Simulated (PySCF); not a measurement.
C2H8AsSi, doublet, SMILES `C[SiH2][As]C`.

Computed with PySCF, HF/def2-SVP, geometry: GFN2-xTB. No frequency check shows the geometry to be a minimum. GFN2-xTB bond lengths at metals and heavier atoms can be off by up to 0.1 Å and shapes distorted, which carries into these values. GFN2-xTB doesn't know the spin state, so this open-shell geometry is rough.

Coordinates in Å:

```
C1      -2.3458   -0.7356   -0.5607
Si2     -1.2712    0.4573    0.4700
As3      0.9433    0.4055   -0.2001
C4       1.2810   -1.4683    0.3554
H5      -3.3925   -0.6755   -0.2800
H6      -2.0287   -1.7664   -0.4244
H7      -2.2730   -0.5048   -1.6209
H8      -1.8228    1.8092    0.3064
H9      -1.4650    0.0802    1.8835
H10      1.0574   -1.6067    1.4121
H11      0.6589   -2.1582   -0.2130
H12      2.3224   -1.7389    0.1888
```

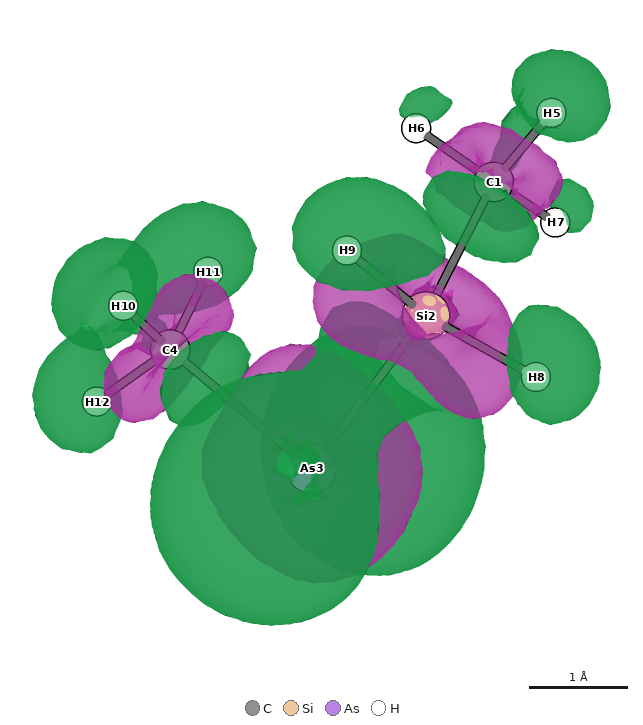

Fukui function f⁻ = ρ(N) − ρ(N−1) at fixed geometry, surfaces at ±0.015 e/Å³ (green positive, purple negative).

On which atoms does the density change most on removal of an electron?

f⁻ (Hirshfeld-condensed) is largest on As3 (0.58); the vertical ionisation energy is 8.05 eV (to the singlet cation, which needn't be its lowest state). Condensed values hint at sites of electrophilic attack but needn't mark the atom that reacts. Orbital relaxation makes it negative in places (0.28 e in all).

The PySCF run took 11 s on 1 thread of Arm Neoverse V1, on a shared host, peak memory 0.44 GiB.
